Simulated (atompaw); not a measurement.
**A PAW (atompaw) potential for hydrogen, from input to tests**

Task: generate the file, and judge it by its logarithmic derivatives, its ghosts and its cutoff.

The numbers are computed with atompaw 4.2.0.5 (PBE, scalar-relativistic, spin-unpolarised reference atom).

## (1) Settings

Typed settings, in words:

```
element                 : hydrogen (H, Z = 1)
type                    : PAW
frozen core             : none
valence charge          : 1
reference configuration : 1s1
partial waves           : 1s (bound): rc 1.20 bohr; 1s channel at 4.55 Ry: rc 1.20 bohr; 2p channel at 0.15 Ry: rc 0.95 bohr; 2p channel at 2.7 Ry: rc 0.95 bohr
local potential         : troulliermartins scheme with l = 2 at 0 Ry, radius 0.80 bohr
core correction         : not asked for
augmentation charge     : gaussian compensation charge, radius 0.85 bohr; PAW radius 1.20 bohr; waves and projectors: custom polynom2 7 10 vanderbiltortho
```

The nodes and maxima of the atom's own shells, from an earlier all-electron run, set the scale for the radii.

All-electron outer shells of the reference configuration (PBE, scalar-relativistic, ld1.x):

| shell | level (eV) | outermost node (bohr) | outermost maximum (bohr) |
| --- | --- | --- | --- |
| 1s | -6.49 | – | 1.03 |

## (2) Generation

The input, H.input:

```
H 1
GGA-PBE scalarrelativistic loggrid 1500 logderivrange -2 5 176
1 0 0 0 0 0
1 0 1
0 0 0
v
1
1.20 0.85 0.80 1.10
y
4.55
n
y
0.15
y
2.7
n
custom polynom2 7 10 vanderbiltortho gaussian
2 0 troulliermartins
1.20
1.20
0.95
0.95
PWSCFOUT
UPFDX 0.0125d0 UPFXMIN -7.d0 UPFZMESH 1.d0
END
```

Command:

```sh
$ atompaw < H.input > H.log
```

What the program wrote to the file H (summary file):

```text
 Completed calculations for H (AE)

 Exchange-correlation type: GGA, Perdew-Burke-Ernzerhof

 Radial integration grid is logarithmic 
 r0 =   6.3033849E-03 h =   6.3033849E-03   n =      1500 rmax =   8.0000000E+01

 Scalar relativistic calculation

 AEatom converged in  19 iterations
   nz     =   1.00
   delta  =       3.489477970278E-18

 All Electron Orbital energies:         
  n  l      occupancy      energy
  1  0      1.0000000E+00 -4.7720390E-01

 Total energy
   Total                    :       -0.91786924245381

 ---
 Completed calculations for H (SC)

 Exchange-correlation type: GGA, Perdew-Burke-Ernzerhof

 Radial integration grid is logarithmic 
 r0 =   6.3033849E-03 h =   6.3033849E-03   n =      1500 rmax =   8.0000000E+01

 Scalar relativistic calculation

 SCatom converged in   1 iterations
   nz     =   1.00
   delta  =       3.609819067908E-20

 Valence Electron Orbital energies:         
  n  l      occupancy      energy
   1  0      1.0000000E+00 -4.7720390E-01

 Total energy
   Total                    :       -0.91786924245381
   Valence                  :       -0.91786924245381

 PAW parameters: 
       lmax =            1
         rc =    1.1957738572326919     
        irc =          834
   rc_shape =   0.84897207381629547     
    rc_vloc =   0.79672474328991139     
    rc_core =    1.0942396291155736     
   Vloc: Norm-conserving Troullier-Martins with l= 2;e=   0.0000E+00
   Projector type: improved polynomial pseudization + Vanderbilt ortho.
   Gaussian compensation charge shape with gausstol =   1.0000E-04

 Number of basis functions     4
 No.   n  nodes  l      Energy         Cp coeff         Occ
  1    1    0    0   -0.4772039E+00 -0.9239743E+01  0.1000000E+01
  2  999    1    0    0.4550000E+01 -0.4090257E+00  0.0000000E+00
  3  999    0    1    0.1500000E+00 -0.2453737E+03  0.0000000E+00
  4  999    1    1    0.2700000E+01 -0.8408649E+02  0.0000000E+00

 Eigenvalues of overlap operator (in the basis of projectors):
    1        6.78969659E-01
    2        2.54564451E+01
    3        2.76532543E+01
    4        8.64632505E+03

 Orbital leakage outside PAW augmentation regions
   orb  is_core?  %out_of_sphere
   1 0    F          60.99

 Summary of PAW energies
   Total valence energy     :     -0.91787479176066
   Smooth energy            :      1.85192950832323
   One center               :     -2.76980430008389
   Smooth kinetic           :      0.72557680080956
   Vloc energy              :     -0.00846863093031
   Smooth exch-corr         :     -0.45336580345196
   One-center xc            :     -0.04936398555515
```

It took 0.42 s on 1 thread of Intel Xeon Platinum 8488C, shared host.

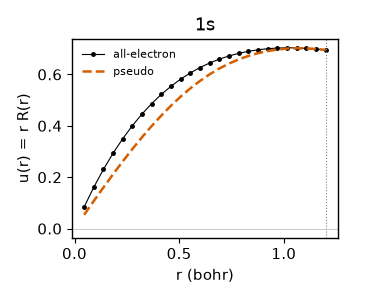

All-electron and pseudo partial waves (1s), with the matching radii dotted. The curves join 26 sampled radii.

## (3) Logarithmic derivatives

Taken from the files of the generation run. The phase is arctan(r·u′/u) with u = r·R, unwrapped, with energies in Ry. A pole is an energy at which the radial function vanishes at the test radius. The pseudo phase is shifted by a multiple of π to meet the all-electron one at the reference energy. Levels narrower than the energy grid can be missing from the poles. The last column is the largest difference on the grid between −1 and +1 Ry.

| channel | radius (bohr) | reference (Ry) | poles AE | poles PS | window around the reference with phases within 0.05 rad (Ry) | largest difference near zero (rad) |
| --- | --- | --- | --- | --- | --- | --- |
| s | 1.20 | -0.48 | 3.11 | 3.11 | the whole range | 0.000 |
| p | 1.20 | 0.15 | none | none | the whole range | 0.000 |

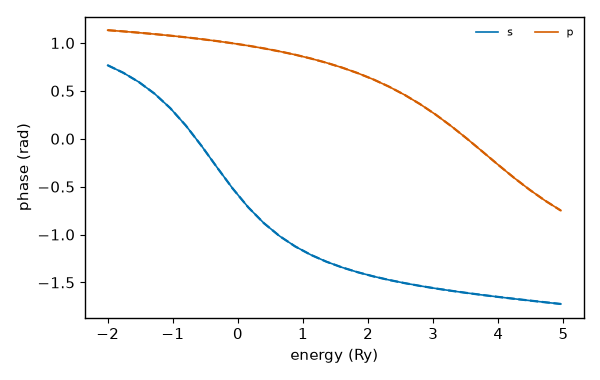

All-electron (solid) and pseudo (dashed) phases against energy.

## (4) Cutoff and ghost test in a Bessel basis

A separate test, outside the generator: the pseudo-atom's Hamiltonian at the reference potential is diagonalised in spherical Bessel functions j_l(qr) that vanish at 20 bohr, with q² up to the cutoff.

All-electron valence levels (Ry): 1s -0.4772. The lowest levels of each channel (Ry) by cutoff; the last column sums, over occupied levels, occupation times the distance from the level at 400 Ry. A positive value at high cutoff is not a bound level.

| cutoff (Ry) | s #1 | p #1 | d #1 | f #1 | Σ f·Δε (mRy) |
| --- | --- | --- | --- | --- | --- |
| 8 | -0.4565 | 0.0293 | 0.0770 | 0.1190 | 20.7 |
| 10 | -0.4667 | 0.0293 | 0.0770 | 0.1190 | 10.5 |
| 12 | -0.4723 | 0.0293 | 0.0770 | 0.1190 | 4.9 |
| 15 | -0.4752 | 0.0293 | 0.0770 | 0.1190 | 2.0 |
| 18 | -0.4768 | 0.0293 | 0.0770 | 0.1190 | 0.4 |
| 21 | -0.4771 | 0.0293 | 0.0770 | 0.1190 | 0.1 |
| 25 | -0.4772 | 0.0293 | 0.0770 | 0.1190 | 0.1 |
| 400 | -0.4772 | 0.0293 | 0.0770 | 0.1190 | 0.0 |

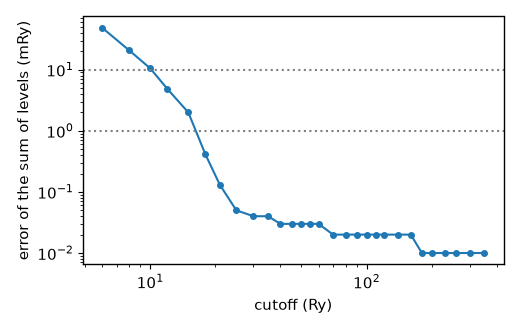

Occupation-weighted error of the valence levels against the cutoff; the dotted lines mark 10 and 1 mRy.

The sum stays within 10 mRy from 12 Ry and within 1 mRy from 18 Ry. The sum leaves out empty levels, which can need more. Ghost test: no level below the all-electron spectrum of its channel (s, p, d, f tested).

## (5) Outcome

```
                                                quantity            value
               cutoffs for 10 and 1 mRy, occupied levels  12 Ry and 18 Ry
                                            bound ghosts       none found
largest phase difference near zero energy, channels read        0.000 rad
         lowest eigenvalue of the overlap (Bessel basis)        0.512 (p)
        share of valence orbitals outside the PAW sphere          1s 61 %
                                                UPF file          written
```

What this shows: It counts as soft on the atom, with 12 Ry needed at the looser tolerance. It is free of bound ghosts as far as tested. Near zero energy the phases of the channels with partial waves agree within 0.001 rad.
